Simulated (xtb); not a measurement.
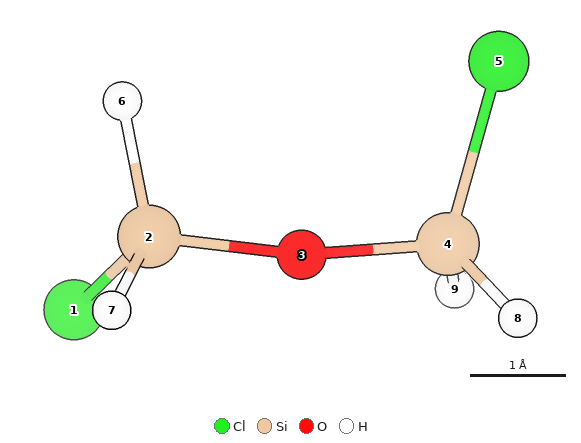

**Figure 1.** The structure (ball-and-stick view, seen at a tilt; atoms are numbered from 1 in the order of the input). Bond lengths as drawn: Cl–Si 2.00 Å, H–Si 1.45 Å and O–Si 1.62 Å.

## Frequency calculation, with input and output: Si2H4Cl2O (part 1 of 2)

- system: Si2H4Cl2O, SMILES Cl[SiH2]O[SiH2]Cl
- method: GFN2-xTB (xtb 6.7.1 later snapshot)

The geometry was optimised with GFN2-xTB.

The input (geom.xyz):
```
9

Cl    -1.99296     1.64422     1.07673
Si    -0.09508     1.03278     1.21004
O      0.09387    -0.23784     0.22564
Si     0.15258    -1.14791    -1.11135
Cl     1.55631    -0.39137    -2.31583
H      0.79321     2.09094     0.75498
H      0.18037     0.49574     2.53219
H      0.54512    -2.46010    -0.62510
H     -1.14502    -1.07296    -1.76439
```

Machine: 1 thread of Arm Neoverse V2, 24 GiB of memory available, shared host.

Launch command:
```bash
xtb geom.xyz --raman --hess --ptb | tee run.log
```

The program's output:
```
* xtb version 6.7.1
   ID    Z sym.   atoms
    1   17 Cl     1, 5
    2   14 Si     2, 4
    3    8 O      3
    4    1 H      6-9

           -------------------------------------------------
          |                Calculation Setup                |
           -------------------------------------------------

          program call               : xtb geom.xyz --raman --hess --ptb
          coordinate file            : geom.xyz
          omp threads                :                     1

           -------------------------------------------------
          |                 G F N 2 - x T B                 |
           -------------------------------------------------

      * Hamiltonian:
        H0-scaling (s, p, d)           1.850000    2.230000    2.230000
        zeta-weighting                 0.500000
      * Dispersion:
        s8                             2.700000
        a1                             0.520000
        a2                             5.000000
        s9                             5.000000
      * Repulsion:
        kExp                           1.500000    1.000000
        rExp                           1.000000
      * Coulomb:
        alpha                          2.000000
        third order                    shell-resolved
        anisotropic                    true
        a3                             3.000000
        a5                             4.000000
        cn-shift                       1.200000
        cn-exp                         4.000000
        max-rad                        5.000000

          ...................................................
          :                      SETUP                      :
          :.................................................:
          :  # basis functions                  48          :
          :  # atomic orbitals                  44          :
          :  # shells                           18          :
          :  # electrons                        32          :
          :  max. iterations                   250          :
          :  Hamiltonian                  GFN2-xTB          :
          :  restarted?                      false          :
          :  GBSA solvation                  false          :
          :  PC potential                    false          :
          :  electronic temp.          300.0000000     K    :
          :  accuracy                    1.0000000          :
          :  -> integral cutoff          0.2500000E+02      :
          :  -> integral neglect         0.1000000E-07      :
          :  -> SCF convergence          0.1000000E-05 Eh   :
          :  -> wf. convergence          0.1000000E-03 e    :
          :  Broyden damping             0.4000000          :
          :  net charge                          0          :
          :  unpaired electrons                  0          :
          ...................................................

 iter      E             dE          RMSdq      gap      omega  full diag
   1    -18.8186424 -0.188186E+02  0.887E+00    7.05       0.0  T
   2    -18.9550635 -0.136421E+00  0.463E+00    5.66       1.0  T
   3    -18.9600067 -0.494326E-02  0.277E+00    5.93       1.0  T
   4    -18.9603442 -0.337459E-03  0.102E+00    5.68       1.0  T
   5    -18.9579982  0.234600E-02  0.987E-01    6.07       1.0  T
   6    -18.9625920 -0.459378E-02  0.181E-01    5.87       1.0  T
   7    -18.9626424 -0.504143E-04  0.128E-01    5.87       1.0  T
   8    -18.9626945 -0.520671E-04  0.714E-02    5.85       1.0  T
   9    -18.9627021 -0.759784E-05  0.529E-02    5.85       1.0  T
  10    -18.9627148 -0.127546E-04  0.827E-03    5.86       4.0  T
  11    -18.9627148 -0.420423E-07  0.315E-03    5.86      10.6  T
  12    -18.9627149 -0.253535E-07  0.159E-03    5.86      21.0  T
  13    -18.9627149  0.434118E-08  0.182E-03    5.86      18.3  T
  14    -18.9627149 -0.149223E-07  0.306E-04    5.86     109.0  T
  15    -18.9627149  0.853767E-09  0.535E-04    5.86      62.3  T

   *** convergence criteria satisfied after 15 iterations ***

         #    Occupation            Energy/Eh            Energy/eV
      -------------------------------------------------------------
         1        2.0000           -1.0582216             -28.7957
       ...           ...                  ...                  ...
        10        2.0000           -0.4651367             -12.6570
        11        2.0000           -0.4520825             -12.3018
        12        2.0000           -0.4494071             -12.2290
        13        2.0000           -0.4423078             -12.0358
        14        2.0000           -0.4383066             -11.9269
        15        2.0000           -0.4318087             -11.7501
        16        2.0000           -0.4285539             -11.6615 (HOMO)
        17                         -0.2133074              -5.8044 (LUMO)
        18                         -0.2029809              -5.5234
        19                         -0.1928993              -5.2491
        20                         -0.1601112              -4.3568
        21                         -0.1528693              -4.1598
       ...                                ...                  ...
        44                          0.8993527              24.4726
      -------------------------------------------------------------
                  HL-Gap            0.2152465 Eh            5.8572 eV
             Fermi-level           -0.3209306 Eh           -8.7330 eV

 SCC (total)                   0 d,  0 h,  0 min,  0.008 sec
 SCC setup                      ...        0 min,  0.000 sec (  0.761%)
 Dispersion                     ...        0 min,  0.000 sec (  0.395%)
 classical contributions        ...        0 min,  0.000 sec (  0.075%)
 integral evaluation            ...        0 min,  0.001 sec ( 12.547%)
 iterations                     ...        0 min,  0.005 sec ( 63.494%)
 molecular gradient             ...        0 min,  0.002 sec ( 21.806%)
 printout                       ...        0 min,  0.000 sec (  0.791%)

         :::::::::::::::::::::::::::::::::::::::::::::::::::::
         ::                     SUMMARY                     ::
         :::::::::::::::::::::::::::::::::::::::::::::::::::::
         :: total energy             -18.878180990982 Eh    ::
         :: gradient norm              0.000025570685 Eh/a0 ::
         :: HOMO-LUMO gap              5.857154776489 eV    ::
         ::.................................................::
         :: SCC energy               -18.962703020385 Eh    ::
         :: -> isotropic ES            0.059656918627 Eh    ::
         :: -> anisotropic ES         -0.002674940119 Eh    ::
         :: -> anisotropic XC         -0.003361963017 Eh    ::
         :: -> dispersion             -0.007533280399 Eh    ::
         :: repulsion energy           0.084522029403 Eh    ::
         :: add. restraining           0.000000000000 Eh    ::
         :: total charge               0.000000000000 e     ::
         :::::::::::::::::::::::::::::::::::::::::::::::::::::

           -------------------------------------------------
          |                Numerical Hessian                |
           -------------------------------------------------
step length          :   0.00500
SCC accuracy         :   0.30000
Hessian scale factor :   1.00000
frozen atoms in %    :   0.00000    0
RMS gradient         :   0.00003
estimated CPU  time      0.00 min
Hessian matrix computed using GFN2-xTB.

           -------------------------------------------------
          |                      P T B                      |
           -------------------------------------------------

                              @@@ @

Calculating vibrational intensities using PTB ...
estimated CPU  time      0.02 min
... done.

writing file <hessian>, containing the non-mass-weighted Hessian matrix in atomic units (Eₕ/Bohr²).

 projected vibrational frequencies (cm⁻¹)
eigval :       -0.00    -0.00    -0.00    -0.00     0.00     0.00
eigval :       14.29    43.47    57.76   175.49   232.33   488.64
eigval :      501.77   510.17   522.60   587.83   612.40   614.28
eigval :      715.53   741.21   770.97   788.91  1096.17  2310.96
eigval :     2312.63  2336.34  2339.35
           -------------------------------------------------
          |                Property Printout                |
           -------------------------------------------------

    * Orbital Energies and Occupations

         #    Occupation            Energy/Eh            Energy/eV
      -------------------------------------------------------------
         1        2.0000           -1.0582220             -28.7957
       ...           ...                  ...                  ...
         4        2.0000           -0.7475481             -20.3418
         5        2.0000           -0.6096090             -16.5883
         6        2.0000           -0.5206072             -14.1664
         7        2.0000           -0.5201889             -14.1551
         8        2.0000           -0.5165702             -14.0566
         9        2.0000           -0.4651509             -12.6574
        10        2.0000           -0.4651353             -12.6570
        11        2.0000           -0.4520819             -12.3018
        12        2.0000           -0.4494065             -12.2290
        13        2.0000           -0.4423078             -12.0358
        14        2.0000           -0.4383068             -11.9269
        15        2.0000           -0.4318083             -11.7501
        16        2.0000           -0.4285533             -11.6615 (HOMO)
        17                         -0.2133031              -5.8043 (LUMO)
        18                         -0.2029771              -5.5233
        19                         -0.1928958              -5.2490
        20                         -0.1601078              -4.3568
        21                         -0.1528659              -4.1597
        22                         -0.1402872              -3.8174
        23                         -0.0686046              -1.8668
        24                         -0.0587453              -1.5985
        25                         -0.0164486              -0.4476
        26                         -0.0037008              -0.1007
        27                          0.0153844               0.4186
       ...                                ...                  ...
        44                          0.8993552              24.4727
      -------------------------------------------------------------
                  HL-Gap            0.2152502 Eh            5.8573 eV
             Fermi-level           -0.3209282 Eh           -8.7329 eV

     #   Z          covCN         q      C6AA      α(0)
     1  17          0.805    -0.218   105.910    15.743
     2  14          3.469     0.552   100.668    19.495
     3   8          1.540    -0.444    21.797     6.298
     4  14          3.469     0.552   100.668    19.495
     5  17          0.805    -0.218   105.911    15.743
     6   1          0.921    -0.057     4.269     3.231
     7   1          0.921    -0.055     4.229     3.216
     8   1          0.921    -0.055     4.229     3.216
     9   1          0.921    -0.057     4.269     3.231

 Mol. C6AA /au·bohr⁶  :       2820.852318
 Mol. C8AA /au·bohr⁸  :     122009.920454
 Mol. α(0) /au        :         89.668883

Wiberg/Mayer (AO) data.
largest (>0.10) Wiberg bond orders for each atom

 ---------------------------------------------------------------------------
     #   Z sym  total        # sym  WBO       # sym  WBO       # sym  WBO
```

Timing: the xtb run behind this (9 atoms in its input) took 1.7 s (wall time) on one thread of Arm Neoverse V2. The machine was shared with other jobs.
